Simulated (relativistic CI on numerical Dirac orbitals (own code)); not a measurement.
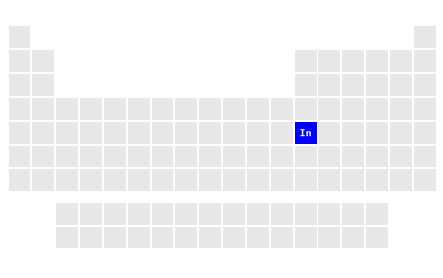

Fig. 1: The place of indium in the periodic table.

# Run report: In³⁺, relativistic CI calculation

- system: In³⁺.
- method: Dirac-Coulomb-Breit CI, KLI orbitals optimised for each configuration, model QED (radiative potential, 1s self-energy scaled to tabulated hydrogen-like ionisation energies), numerical settings as typed (relativistic CI on numerical Dirac orbitals, in-house)

Input:
```
atom In  Z=49  charge=2  electrons=47
nucleus A=115  rms_radius_fm=4.6156
hamiltonian dirac-coulomb  breit=on  qed=on  c_scale=1
orbitals kli  potential=per-configuration
slater_scale 1
correlation none
mixing on
grid step=0.0125 r_max=50.3
scf mixing=0.4 start=green max_iterations=100 tolerance=2e-08 node_fill=0.05
configurations
  [Kr] 4d10
  [Kr] 4d9 5s
  [Kr] 4d9 4f
end
```

Hardware: 1 CPU thread, shared host.

Launched within a batch (the task file carries these settings):
```bash
python <driver script> task.json out
```

The program writes its results to a structured record and prints no log; tables and figures of this report are taken from that record.

Outcome:

- outcome: refused by the program

Diagnosis:

This input holds a deliberate fault: charge. The program refused the input; the driver noted: configuration [Kr] 4d10 has 46 electrons, the ion has 47.
